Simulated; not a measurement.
**CH3FOZn (SMILES C[O][Zn][F]): density, localisation and related maps**

```csv
atom,x (Å),y (Å),z (Å)
C,0.2127,1.0399,0.0291
O,0.7310,-0.2548,-0.1301
Zn,-0.1999,-1.7436,-0.0734
F,-1.0055,-3.2846,-0.0395
H,-0.5276,1.2986,-0.7390
H,-0.2515,1.1938,1.0118
H,1.0408,1.7507,-0.0589
```

Geometry: PBE0-D4/def2-TZVP.

Level of theory: RKS PBE0-D4/def2-TZVPP.

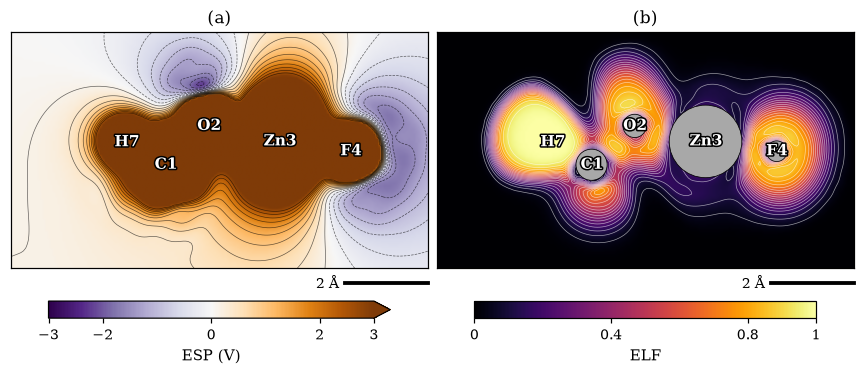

Figure 1. (a) molecular electrostatic potential; (b) ELF on the plane of atoms O2, C1 and H7. Grey discs cover the atomic cores in the ELF map.

### What does the map show?

The section cuts through C, O, Zn, F and H sites.
C–O (1.40 Å): the ELF peaks at about 0.90 between the atoms (a polar covalent bond).
Zn–F (1.74 Å): the ELF peaks at about 0.80 in the valence shell of F, 0.5 Å from its nucleus, and is about 0.20 at the midpoint.
Zn–O (1.76 Å): the ELF peaks at about 0.85 in the valence shell of O, 0.6 Å from its nucleus, and is about 0.25 at the midpoint.
C–H (1.09 Å): the ELF climbs to about 1 towards the hydrogen, as it does in any bond to H; an ordinary covalent bond to hydrogen.
The ELF also peaks beside F4 and O2, away from the bonds: lone-pair regions.
In this plane, outside the dense part of the molecule, the potential is most negative (−1.9 V) near O2.

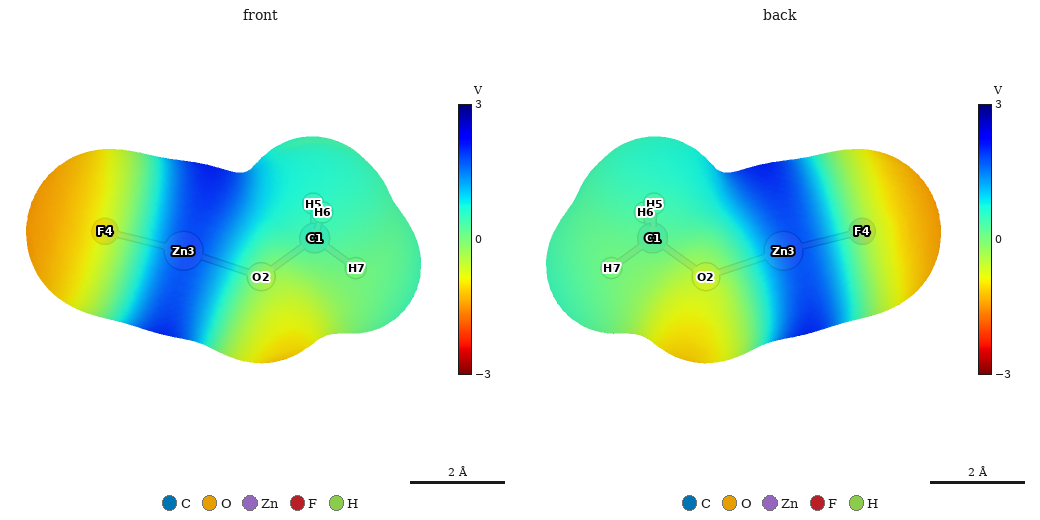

Figure 2. The electrostatic potential painted on the density surface at 0.001 e/bohr³, seen from the front and from behind; the colour scale runs from red (negative) to blue (positive).

### Which sites attract a positive test charge, and which a negative one?

A positive charge is drawn to the negative regions and a negative charge to the positive ones. The most negative region (about −1.5 V) lies over F4, the most positive (about +2.0 V) over Zn3.

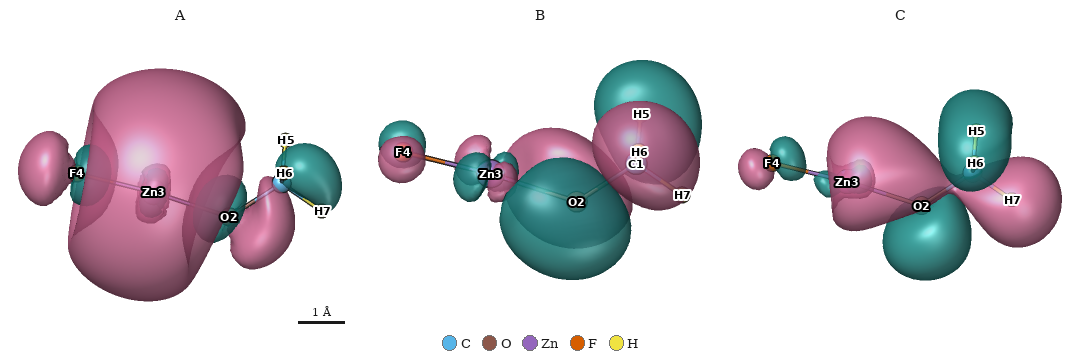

Figure 3. Three frontier orbitals at ±0.06 Å⁻³ᐟ² (teal and pink are the two phases), in no order.

### Which picture is the HOMO−1, the HOMO and the LUMO?

C is the HOMO−1 (−8.29 eV). It lies mainly on O2 (about 55 %), C1 (about 15 %), Zn3 (about 10 %) and H7 (about 10 %). B is the HOMO (−7.82 eV). It lies mainly on O2 (about 60 %), C1 (about 15 %), Zn3 (about 10 %), H5 (about 5 %) and H6 (about 5 %). A is the LUMO (−1.40 eV). By Hirshfeld shares it lies mainly on Zn3 (about 70 %), F4 (about 10 %) and O2 (about 10 %).

### What is the HOMO–LUMO gap?

6.42 eV between the orbital energies.

The PBE0-D4/def2-TZVPP single point behind this (7 atoms in its input) took 9.6 s of wall time on 2 threads (processor not recorded). Launch command: `dft run in.yaml --threads 2 --pin off --events-out ev --progress --plain --max-ram 32768MiB --backend cpu`. The program was a development build.
